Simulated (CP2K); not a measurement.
# C6H6 (2,4-hexadiyne) at PM3

Wanted: a structure relaxation of C6H6 (2,4-hexadiyne). 

The calculation is run with CP2K 2026.2.

## 1. Starting point

C6H6 has 12 atoms, charge 0, and is taken as a singlet. SMILES: `CC#CC#CC`. The shape is that of a GFN2-xTB optimisation. The run starts from this shape.

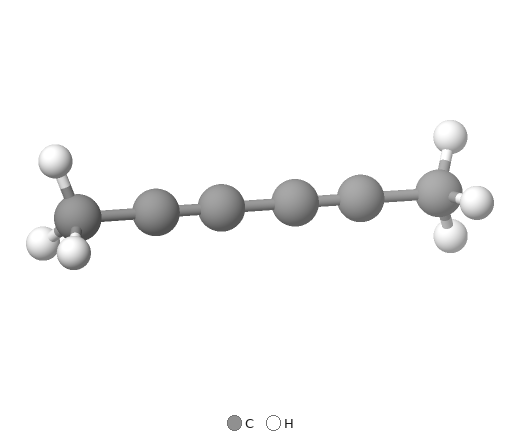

The structure, seen from a chosen angle (carbon grey, hydrogen white).

## 2. A geometry optimisation at PM3

The input, run.inp:

```
&GLOBAL
   PROJECT run
   RUN_TYPE GEO_OPT
   PRINT_LEVEL LOW
&END GLOBAL

&FORCE_EVAL
   METHOD QS
   &DFT
      &QS
         METHOD PM3
         EPS_DEFAULT 1.0E-10
         &SE
            &COULOMB
               CUTOFF [angstrom] 50
               RC_RANGE [angstrom] 0
            &END COULOMB
            &EXCHANGE
               CUTOFF [angstrom] 50
               RC_RANGE [angstrom] 0
            &END EXCHANGE
         &END SE
      &END QS
      &POISSON
         PERIODIC NONE
         POISSON_SOLVER ANALYTIC
      &END POISSON
      &SCF
         SCF_GUESS ATOMIC
         EPS_SCF 1.0E-07
         MAX_SCF 150
         ADDED_MOS 8
         &DIAGONALIZATION
            ALGORITHM STANDARD
         &END DIAGONALIZATION
         &MIXING
            METHOD DIRECT_P_MIXING
            ALPHA 0.4
         &END MIXING
      &END SCF
      &PRINT
         &MOMENTS
            PERIODIC F
            REFERENCE COM
            MAX_MOMENT 1
         &END MOMENTS
         &MULLIKEN OFF
         &END MULLIKEN
         &HIRSHFELD OFF
         &END HIRSHFELD
      &END PRINT
   &END DFT
   &SUBSYS
      &CELL
         ABC 11.5 13.2 15.1
         PERIODIC NONE
      &END CELL
      &COORD
         C     -0.769530    -1.789470     2.699490
         C     -0.435400    -1.010500     1.531810
         C     -0.156270    -0.360600     0.554550
         C      0.157580     0.368630    -0.548960
         C      0.436220     1.015300    -1.528480
         C      0.769200     1.787860    -2.700610
         H      0.080660    -2.405730     2.994780
         H     -1.618190    -2.440180     2.484970
         H     -1.031790    -1.130760     3.528120
         H      1.849040     1.927370    -2.763130
         H      0.289930     2.766290    -2.653480
         H      0.428550     1.271760    -3.599070
      &END COORD
      &TOPOLOGY
         &CENTER_COORDINATES
         &END CENTER_COORDINATES
      &END TOPOLOGY
   &END SUBSYS
&END FORCE_EVAL

&MOTION
   &GEO_OPT
      OPTIMIZER LBFGS
      MAX_ITER 100
      MAX_FORCE 1.0E-04
      RMS_FORCE 6.7E-05
   &END GEO_OPT
   &PRINT
      &TRAJECTORY
         &EACH
            GEO_OPT 1
         &END EACH
      &END TRAJECTORY
      &FORCES ON
         &EACH
            GEO_OPT 1
         &END EACH
      &END FORCES
      &RESTART OFF
      &END RESTART
      &RESTART_HISTORY OFF
      &END RESTART_HISTORY
   &END PRINT
&END MOTION
```

Launch:

```bash
$ OMP_NUM_THREADS=1 cp2k.psmp run.inp > run.out
```

The program printed:

```text
CP2K| version string:                                       CP2K version 2026.2
 CP2K| Input file name                                                   run.inp

 GLOBAL| Basis set file name                                           BASIS_SET
 GLOBAL| Potential file name                                           POTENTIAL
 GLOBAL| Coordinate file name                                      __STD_INPUT__
 GLOBAL| Method name                                                        CP2K
 GLOBAL| Project name                                                        run
 GLOBAL| Run type                                                        GEO_OPT
 GLOBAL| FFT library                                                       FFTW3
 GLOBAL| Diagonalization library                                       ScaLAPACK
 GLOBAL| Global print level                                                  LOW
 GLOBAL| Total number of message passing processes                             1
 GLOBAL| Number of threads for this process                                    1
 GLOBAL| CPU model name           Intel(R) Xeon(R) Platinum 8259CL CPU @ 2.50GHz

 GENERATE|  Preliminary Number of Bonds generated:                             0
 GENERATE|  Achieved consistency in connectivity generation.

                                   2008 - 2015

 SEMIEMPIRICAL|                             Coulomb Integral cutoff/taper values
 SEMIEMPIRICAL| Cutoff [a.u.]                                             94.486
 SEMIEMPIRICAL| Taper  [a.u.]                                             94.486
 SEMIEMPIRICAL| Range  [a.u.]                                              0.000

[... 93 lines left out ...]
 SE_DIPOLE| Dipole type                                             non-periodic
[... 95 lines left out ...]
 SE_DIPOLE| Moment [a.u.]           0.00041123       0.00243907       0.00168943
[... 77 lines left out ...]
 SE_DIPOLE| Moment [a.u.]           0.00040700       0.00243214       0.00169425
[... 77 lines left out ...]
 SE_DIPOLE| Moment [a.u.]           0.00039814       0.00241542       0.00170077
[... 77 lines left out ...]
 SE_DIPOLE| Moment [a.u.]           0.00039361       0.00240387       0.00170043
[... 74 lines left out ...]
 SE_DIPOLE| Moment [a.u.]           0.00038709       0.00238225       0.00169025
[... 72 lines left out ...]
 SE_DIPOLE| Moment [a.u.]           0.00037655       0.00234939       0.00168366
[... 73 lines left out ...]
 SE_DIPOLE| Moment [a.u.]           0.00041552       0.00241251       0.00147459
[... 74 lines left out ...]
 SE_DIPOLE| Moment [a.u.]          -0.00004095       0.00129153       0.00289888
[... 67 lines left out ...]
 OPT| Maximum gradient is converged                                           NO
[... 74 lines left out ...]
 OPT| Maximum gradient is converged                                           NO
[... 74 lines left out ...]
 OPT| Maximum gradient is converged                                           NO
[... 89 lines left out ...]
 SE_DIPOLE| Moment [Debye]          0.00090772       0.00565988       0.00395319
[... 72 lines left out ...]
 SE_DIPOLE| Moment [Debye]          0.00090128       0.00564146       0.00397488
[... 68 lines left out ...]
  *** SCF run converged in     8 steps ***
[... 6 lines left out ...]
  Total energy [eV]:                                         -800.33471199006317

  Atomic reference energy [eV]:                               803.83851339846399
  Heat of formation [kcal/mol]:                                80.79958637363875

 SE_DIPOLE| Dipole type                                             non-periodic
 SE_DIPOLE| Moment [a.u.]           0.00035463       0.00221961       0.00156363
 SE_DIPOLE| Moment [Debye]          0.00090137       0.00564170       0.00397436
 SE_DIPOLE| Derivative [a.u.]       0.00000000       0.00000000       0.00000000

 ENERGY| Total FORCE_EVAL ( QS ) energy [hartree]            -29.411760761929457

 MEMORY| Estimated peak process memory [MiB]                                 188

 -------------------------------------------------------------------------------
 -                                                                             -
 -                                T I M I N G                                  -
 -                                                                             -
 -------------------------------------------------------------------------------
 SUBROUTINE                       CALLS  ASD         SELF TIME        TOTAL TIME
                                MAXIMUM       AVERAGE  MAXIMUM  AVERAGE  MAXIMUM
 CP2K                                 1  1.0    0.004    0.004    0.608    0.608
 cp_geo_opt                           1  2.0    0.000    0.000    0.598    0.598
 geoopt_lbfgs                         1  3.0    0.000    0.000    0.598    0.598
 cp_eval_at                          17  4.9    0.002    0.002    0.591    0.591
 cp_opt_gopt_step                    12  4.0    0.002    0.002    0.575    0.575
 qs_forces                           16  6.0    0.001    0.001    0.567    0.567
 qs_energies                         17  6.9    0.001    0.001    0.531    0.531
 scf_env_do_scf                      17  7.9    0.001    0.001    0.477    0.477
 scf_env_do_scf_inner_loop          180  8.9    0.010    0.010    0.477    0.477
 qs_scf_new_mos                     180  9.9    0.002    0.002    0.341    0.341
 calculate_dm_sparse                196 10.9    0.001    0.001    0.208    0.208
 cp_dbcsr_plus_fm_fm_t              196 11.9    0.003    0.003    0.206    0.206
 dbcsr_multiply_generic             196 12.9    0.009    0.009    0.152    0.152
 rebuild_ks_matrix                  196 10.7    0.000    0.000    0.127    0.127
 build_se_fock_matrix               196 11.7    0.003    0.003    0.127    0.127
 -------------------------------------------------------------------------------

 -------------------------------------------------------------------------------
```

It took 1.6 s on 1 thread of Intel Xeon Platinum 8259CL at 2.50GHz (Skylake/Cascade Lake), shared host; peak memory 0.19 GiB.

Step by step:

```
step  energy from the first frame kept (eV)  largest force (eV/Å)
   1                                 0.0000                0.6695
   2                                -0.0047                0.4037
   3                                -0.0080                0.1549
   4                                -0.0085                0.0810
   5                                -0.0089                0.0346
   6                                -0.0091                0.0263
   7                                -0.0093                0.0640
   8                                -0.0094                0.0903
   9                                -0.0095                0.0157
  10                                -0.0095                0.0194
  11                                -0.0095                0.0081
  12                                -0.0095                0.0042
  13                                -0.0095                0.0042
```

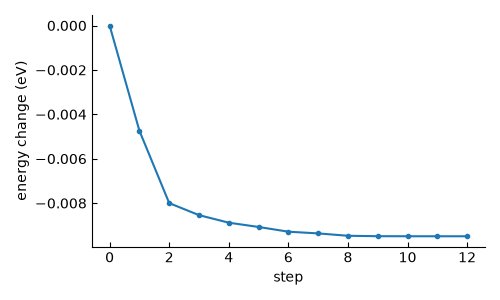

Energy along the run.

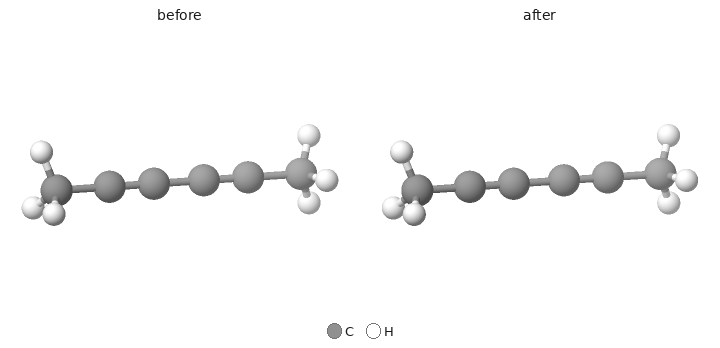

Before and after, at one scale.

After the run. Bond lengths: C1–C2 1.430 Å, C2–C3 1.196 Å, C3–C4 1.367 Å, C4–C5 1.196 Å, C5–C6 1.431 Å, C1–H7 1.098 Å, C1–H8 1.098 Å, C1–H9 1.098 Å, C6–H10 1.098 Å, C6–H11 1.098 Å, C6–H12 1.098 Å. Some angles: C1–C2–C3 179.9°, C2–C3–C4 179.9°, C3–C4–C5 179.9°, C4–C5–C6 180.0°, C2–C1–H7 110.7°, C2–C1–H8 110.7°, C2–C1–H9 110.7°, C5–C6–H10 110.7°, C5–C6–H11 110.7°, C5–C6–H12 110.7°.

## 3. Outcome

Level: PM3.

| quantity | value |
| --- | --- |
| total energy at the end | -29.41176 Eh |
| dipole moment | 0.01 D |
| heat of formation | 80.8 kcal/mol |

In words: At the final geometry: Bond lengths: C1–C2 1.430 Å, C2–C3 1.196 Å, C3–C4 1.367 Å, C4–C5 1.196 Å, C5–C6 1.431 Å, C1–H7 1.098 Å, C1–H8 1.098 Å, C1–H9 1.098 Å, C6–H10 1.098 Å, C6–H11 1.098 Å, C6–H12 1.098 Å. Some angles: C1–C2–C3 179.9°, C2–C3–C4 179.9°, C3–C4–C5 179.9°, C4–C5–C6 180.0°, C2–C1–H7 110.7°, C2–C1–H8 110.7°, C2–C1–H9 110.7°, C5–C6–H10 110.7°, C5–C6–H11 110.7°, C5–C6–H12 110.7°. The optimisation took 12 steps.
